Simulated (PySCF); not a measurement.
C5H6N2S2

Input file:

```
{"job": {"xc": "PBE0", "basis": "pcSseg-1", "kind": "nmr", "pop": true}, "charge": 0, "multiplicity": 1}
C      3.449449    -0.651673    -0.424856
N      2.718691    -0.439564     0.611911
C      1.416169    -0.419433     0.237818
S      0.194654    -0.164003     1.434714
C     -1.257083    -0.238600     0.371563
C     -2.494971     0.462013     0.831338
C     -1.712498     1.006235    -0.322494
N      1.129249    -0.606986    -1.026643
S      2.511555    -0.827209    -1.869697
H      4.517792    -0.715017    -0.409134
H     -1.331586    -1.189107    -0.135608
H     -2.450703     0.993708     1.769235
H     -3.444308    -0.015801     0.643381
H     -1.141816     1.908709    -0.167090
H     -2.109007     0.904718    -1.320860
```

Run with:

```sh
OMP_NUM_THREADS=1 python ens_run.py task.json out
```

Geometry: GFN2-xTB.

Theory: PySCF 2.14.0, PBE0/pcSseg-1, SCF density, gas phase, non-relativistic.

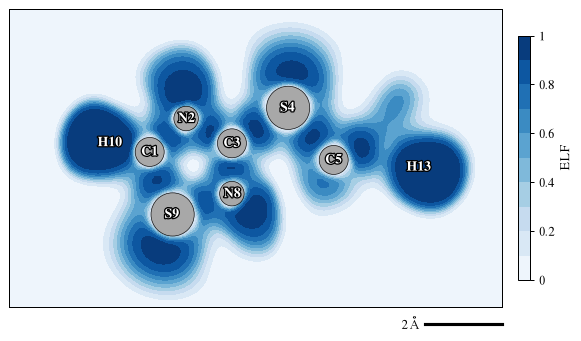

Figure 1. Electron localisation function on the plane of atoms N2, C3 and N8. Grey discs cover the atomic cores.

**What do the fields say about this system?**

The plane passes through C, N, S and H nuclei. C–N (1.29 Å): the ELF peaks at about 0.90 between the atoms: a covalent bond. S–N (1.63 Å): the ELF peaks at about 0.85 between the atoms (a covalent bond). C–S (1.73 Å): the ELF peaks at about 0.95 between the atoms; a covalent bond. C–H (1.07 Å): the ELF climbs to about 1 towards the hydrogen, as it does in any bond to H: an ordinary covalent bond to hydrogen. C–N (1.36 Å): the ELF peaks at about 0.90 between the atoms (a covalent bond). The ELF also peaks beside S9, N8, N2 and S4, away from the bonds: lone-pair regions.

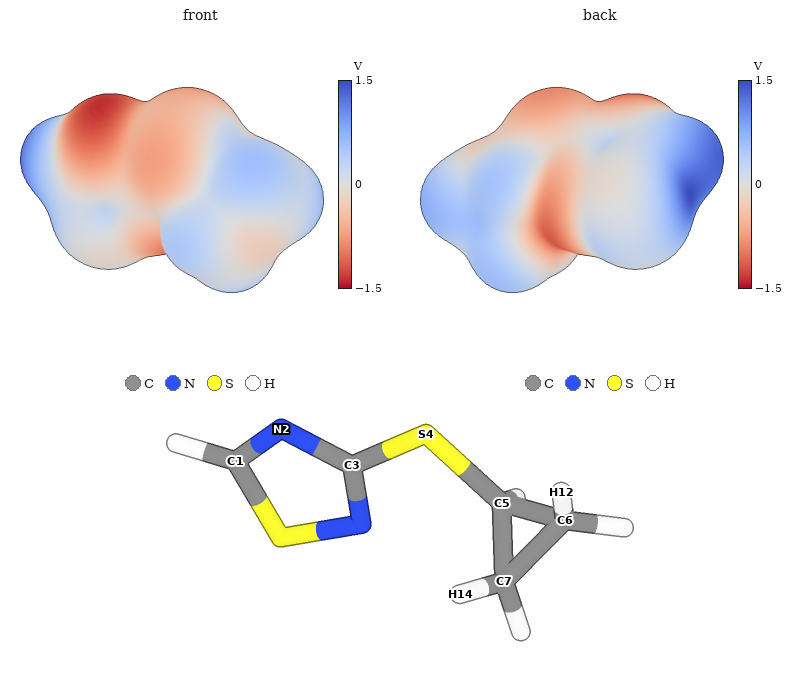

Figure 2. The electrostatic potential painted on the density surface at 0.001 e/bohr³, seen from the front and from behind; red is negative and blue positive. The bare structure is drawn below in the same view.

**Describe the electrostatic potential map.**

The most negative region (about −1.3 V) lies over N2, the most positive (about +1.4 V) over C1, S9 and H10. N2 is a likely acceptor of a hydrogen bond.

**What dipole moment does the calculation give?**

Its dipole moment is 1.58 D.

Run time: the PBE0/pcSseg-1 NMR shielding run behind this (15 atoms in its input) took 29 s of wall time on one thread of Intel Xeon 6975P-C, with a peak memory of 0.87 GiB. The host was shared with other jobs.
